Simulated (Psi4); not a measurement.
# SnH2 (SMILES [H][Sn][H]) at PBE0/def2-TZVP (core potential, sweep point 4)

What is the vertical singlet–triplet gap of SnH2 at PBE0/def2-TZVP (core potential, sweep point 4)? Input form: a Python script.

The results are computed with Psi4 1.11.

4 further runs of the same task are left out: 4 set aside as unsound or not needed.

## (1) The structure to begin with

The species is SnH2 (3 atoms), meant as a singlet with charge 0. SMILES: `[H][Sn][H]`. The shape comes from GFN2-xTB, which is rough for such elements, and wasn't checked as a minimum.

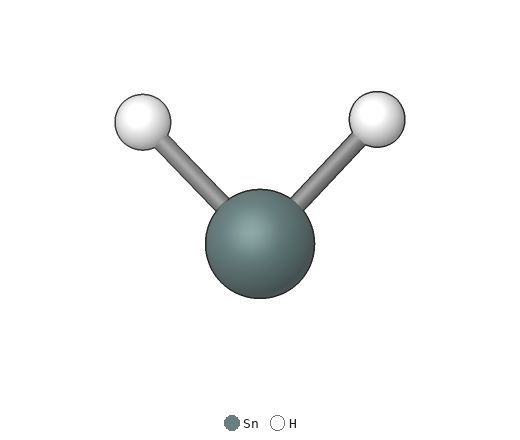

The structure, seen from a chosen angle (tin teal, hydrogen white).

## (2) The energy at PBE0/def2-TZVP (core potential, sweep point 4)

The input, calc.py:

```python
import psi4

psi4.set_memory('1600 MB')
psi4.set_num_threads(1)
psi4.set_output_file('output.dat', False)

molecule = psi4.geometry("""
0 1
Sn     0.005160    -0.008860    -0.870070
H      1.236480    -0.017770     0.442810
H     -1.241640     0.026630     0.427260
symmetry c1
""")

psi4.set_options({
    'reference': 'rks',
    'puream': True,
    'scf_type': 'pk',
    'dft_radial_points': 50,
    'dft_spherical_points': 194,
})

E, wfn = psi4.energy("pbe0/def2-TZVP", return_wfn=True)
print('E =', round(E, 9))
for k, v in sorted(psi4.core.scalar_variables().items()):
    print(f'{k:45s} {v:18.10f}')
```

Command:

```
$ python calc.py
```

output.dat:

```text
Psi4 1.11 release

   => Loading Basis Set <=

    Name: DEF2-TZVP
    Role: ORBITAL
    Keyword: BASIS

    !!!  WARNING: ECP capability is in beta. Please check occupations closely.  !!!

         ---------------------------------------------------------
                                   SCF
                              RKS Reference
                        1 Threads,   1525 MiB Core
         ---------------------------------------------------------

  ==> Geometry <==

    Molecular point group: c1
    Full point group: Cs

    Geometry (in Angstrom), charge = 0, multiplicity = 1:

       Center              X                  Y                   Z               Mass
    ------------   -----------------  -----------------  -----------------  -----------------
         SN          -0.000131893577    -0.021578205694    -0.000000000000   119.902201630000
         H           -1.231413086434     1.291368422703     0.000000000000     1.007825032230
         H            1.247104629835     1.275817633543     0.000000000000     1.007825032230

  Running in c1 symmetry.

  Rotational constants: A =      5.44553  B =      4.99195  C =      2.60444 [cm^-1]
  Rotational constants: A = 163252.95058  B = 149654.87522  C =  78079.22313 [MHz]
  Nuclear repulsion =   13.150224996113383

  Charge       = 0
  Multiplicity = 1
  Electrons    = 24
  Nalpha       = 12
  Nbeta        = 12

  ==> Algorithm <==

  SCF Algorithm Type is PK.
  DIIS enabled.
  MOM disabled.
  Fractional occupation disabled.
  Guess Type is SAD.
  Energy threshold   = 1.00e-06
  Density threshold  = 1.00e-06
  Integral threshold = 1.00e-12

  ==> Primary Basis <==

  Basis Set: DEF2-TZVP
    Blend: DEF2-TZVP
    Number of shells: 24
    Number of basis functions: 62
    Number of Cartesian functions: 71
    Spherical Harmonics?: true
    Max angular momentum: 3

  Core potential: DEF2-TZVP
    Number of shells: 4
    Number of ECP primitives: 18
    Number of ECP core electrons: 28
    Max angular momentum: 3

  ==> DFT Potential <==

   => LibXC <=

    Version 7.1.2

   => Composite Functional: PBE0 <=

    PBE0 Hyb-GGA Exchange-Correlation Functional

    Deriv               =              1
    GGA                 =           TRUE
    Meta                =          FALSE

    Exchange Hybrid     =           TRUE
    MP2 Hybrid          =          FALSE

   => Exchange Functionals <=

    0.7500   Perdew, Burke & Ernzerhof

   => Exact (HF) Exchange <=

    0.2500               HF

   => Correlation Functionals <=

    1.0000   Perdew, Burke & Ernzerhof

   => LibXC Density Thresholds  <==

    XC_HYB_GGA_XC_PBEH:  1.00E-15

   => Molecular Quadrature <=

    Radial Scheme          =       TREUTLER
    Pruning Scheme         =           NONE
    Nuclear Scheme         =       TREUTLER

    Blocking Scheme        =         OCTREE
    BS radius alpha        =              1
    Pruning alpha          =              1
    Radial Points          =             50
    Spherical Points       =            194
    Total Points           =          28344
    Total Blocks           =            278
    Max Points             =            256
    Max Functions          =             62
    Weights Tolerance      =       1.00E-15

  ==> Integral Setup <==

  Using in-core PK algorithm.
   Calculation information:
      Number of atoms:                   3
      Number of AO shells:              24
      Number of primitives:             41
      Number of atomic orbitals:        71
      Number of basis functions:        62

      Integral cutoff                 1.00e-12
      Number of threads:                 1

  Performing in-core PK
  Using 3816162 doubles for integral storage.
  We computed 45150 shell quartets total.
  Whereas there are 45150 unique shell quartets.

  ==> DiskJK: Disk-Based J/K Matrices <==

    J tasked:                  Yes
    K tasked:                  Yes
    wK tasked:                  No
    Memory [MiB]:             1096
    Schwarz Cutoff:          1E-12

  Cached 100.0% of DFT collocation blocks in 0.047 [GiB].

  Minimum eigenvalue in the overlap matrix is 4.2299651121E-03.
  Reciprocal condition number of the overlap matrix is 9.7859961796E-04.
    Using symmetric orthogonalization.

  ==> Pre-Iterations <==

  SCF Guess: Superposition of Atomic Densities via on-the-fly atomic UHF (no occupation information).

 WARNING: Atomic UHF is not converging! Try casting from a smaller basis or call Rob at CCMST.
   -------------------------
    Irrep   Nso     Nmo
   -------------------------
     A         62      62
   -------------------------
    Total      62      62
   -------------------------

  ==> Iterations <==

                        Total Energy        Delta E     RMS |[F,P]|

   @RKS iter SAD:  -214.15617289348995   -2.14156e+02   0.00000e+00
   @RKS iter   1:  -215.32055428435450   -1.16438e+00   9.05894e-03 DIIS/ADIIS
   @RKS iter   2:  -215.37040084870026   -4.98466e-02   8.95336e-03 DIIS/ADIIS
   @RKS iter   3:  -215.45749520762223   -8.70944e-02   2.54348e-04 DIIS/ADIIS
   @RKS iter   4:  -215.45764703941470   -1.51832e-04   1.16184e-04 DIIS/ADIIS
   @RKS iter   5:  -215.45767265740616   -2.56180e-05   3.54373e-05 DIIS
   @RKS iter   6:  -215.45767462940242   -1.97200e-06   2.01645e-06 DIIS
   @RKS iter   7:  -215.45767464190655   -1.25041e-08   5.80168e-07 DIIS
  Energy and wave function converged.

  ==> Post-Iterations <==

   Electrons on quadrature grid:
      Ntotal   =   23.9999831680 ; deviation = -1.683e-05

    Orbital Energies [Eh]
    ---------------------

    Doubly Occupied:

       1A     -5.143767     2A     -3.484982     3A     -3.471738
       4A     -3.468310     5A     -1.046515     6A     -1.042462
       7A     -1.039350     8A     -1.031284     9A     -1.027596
      10A     -0.485010    11A     -0.295942    12A     -0.247419

    Virtual:

      13A     -0.109874    14A      0.009263    15A      0.046292
      16A      0.106096    17A      0.107245    18A      0.112584
      19A      0.170161    20A      0.173715    21A      0.177165
      22A      0.177259    23A      0.300854    24A      0.333578
      25A      0.384986    26A      0.385857    27A      0.695869
      28A      0.698976    29A      0.700557    30A      0.705658
      31A      0.720782    32A      0.727147    33A      0.729320
      34A      0.744964    35A      0.902717    36A      0.963583
      37A      1.108606    38A      1.110984    39A      1.117020
      40A      1.132063    41A      1.151119    42A      1.569726
      43A      1.666989    44A      1.669523    45A      1.784098
      46A      2.012379    47A      2.182862    48A      2.273333
      49A      2.288866    50A      2.296705    51A      2.307085
      52A      2.343516    53A      2.361487    54A      2.432013
      55A      2.575529    56A      2.686333    57A      3.226651
      58A     36.069385    59A     36.767992    60A     36.840884
      61A     36.858791    62A    113.528825

    Final Occupation by Irrep:
              A
    DOCC [    12 ]
    NA   [    12 ]
    NB   [    12 ]

  @RKS Final Energy:  -215.45767464190655

   => Energetics <=

    Nuclear Repulsion Energy =             13.1502249961133835
    One-Electron Energy =                -403.6625104464775404
    Two-Electron Energy =                 189.3524411867530262
    DFT Exchange-Correlation Energy =     -14.2978303782953926
    Empirical Dispersion Energy =           0.0000000000000000
    VV10 Nonlocal Energy =                  0.0000000000000000
    Total Energy =                       -215.4576746419065501

Computation Completed

Properties will be evaluated at   0.000000,   0.000000,   0.000000 [a0]

Properties computed using the SCF density matrix

 Multipole Moments:

 ------------------------------------------------------------------------------------
     Multipole            Electronic (a.u.)      Nuclear  (a.u.)        Total (a.u.)
 ------------------------------------------------------------------------------------

 L = 1.  Multiply by 2.5417464519 to convert [e a0] to [Debye]
 Dipole X            :         -0.0261809            0.0241694           -0.0020115
 Dipole Y            :         -4.3212688            3.9541868           -0.3670820
 Dipole Z            :          0.0000135            0.0000000            0.0000135
 Magnitude           :                                                    0.3670875

 ------------------------------------------------------------------------------------

	total time  =          1 seconds =       0.02 minutes
```

On the terminal:

```text
E = -215.457674642
CURRENT ENERGY                                   -215.4576746419
CURRENT REFERENCE ENERGY                         -215.4576746419
DD SOLVATION ENERGY                                 0.0000000000
DFT FUNCTIONAL TOTAL ENERGY                      -215.4576746419
DFT TOTAL ENERGY                                 -215.4576746419
DFT VV10 ENERGY                                     0.0000000000
DFT XC ENERGY                                     -14.2978303783
GRID ELECTRONS ALPHA                               11.9999915840
GRID ELECTRONS BETA                                11.9999915840
GRID ELECTRONS TOTAL                               23.9999831680
NUCLEAR REPULSION ENERGY                           13.1502249961
ONE-ELECTRON ENERGY                              -403.6625104465
PCM POLARIZATION ENERGY                             0.0000000000
PE ENERGY                                           0.0000000000
SCF ITERATION ENERGY                             -215.4576746419
SCF ITERATIONS                                      7.0000000000
SCF TOTAL ENERGY                                 -215.4576746419
TWO-ELECTRON ENERGY                               189.3524411868
XC GRID RADIAL POINTS                              50.0000000000
XC GRID SPHERICAL POINTS                          194.0000000000
XC GRID TOTAL POINTS                            28344.0000000000
```

Wall time 3.3 s (1 thread of AMD EPYC 7R13 (Zen 3), shared host); peak memory 0.27 GiB.

(Part 1 of 2 ends here.)
